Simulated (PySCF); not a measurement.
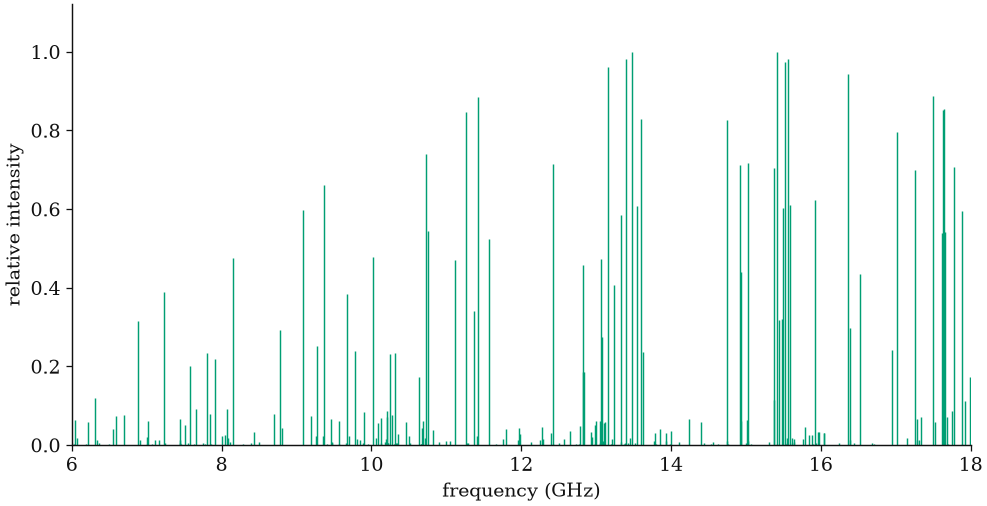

CH₈FPSi₂, SMILES C[SiH2][Si@H](F)P. Simulated rotational absorption lines between 6 and 18 GHz at 1.5 K: rigid rotor with the equilibrium constants and dipole of one optimised conformer (PBE0-D3(BJ)/def2-SVP, PySCF 2.14.0), commonest isotopes; no centrifugal distortion, hyperfine structure, internal rotation or nuclear-spin weights; lines within 1 MHz of each other are summed.

Question: What are the rotational constants, and what kind of rotor is it?

Answer: Rotational constants A, B, C = 2.740, 1.475, 1.049 GHz; Ray's κ = −0.50, an asymmetric top on the prolate side.

Question: Assign the strongest lines, as J(Ka,Kc).

Answer:
| GHz | upper | lower | type | relative intensity |
| --- | --- | --- | --- | --- |
| 15.41 | 6(1,5) | 5(1,4) | a | 1.00 |
| 13.48 | 6(0,6) | 5(0,5) | a | 1.00 |
| 15.56 | 7(0,7) | 6(0,6) | a | 0.98 |
| 13.40 | 6(1,6) | 5(1,5) | a | 0.98 |
| 15.52 | 7(1,7) | 6(1,6) | a | 0.97 |
| 13.16 | 5(1,4) | 4(1,3) | a | 0.96 |

Note: coarse grid, loose stop and no frequency check, small forces are noise and the end may be a saddle.

Timing: the PBE0-D3(BJ)/def2-SVP geometry optimisation behind this (13 atoms in its input) needed 93 s of wall time on one thread of Arm Neoverse N1, with a peak memory of 0.52 GiB. The host was shared with other jobs, which can slow a run.
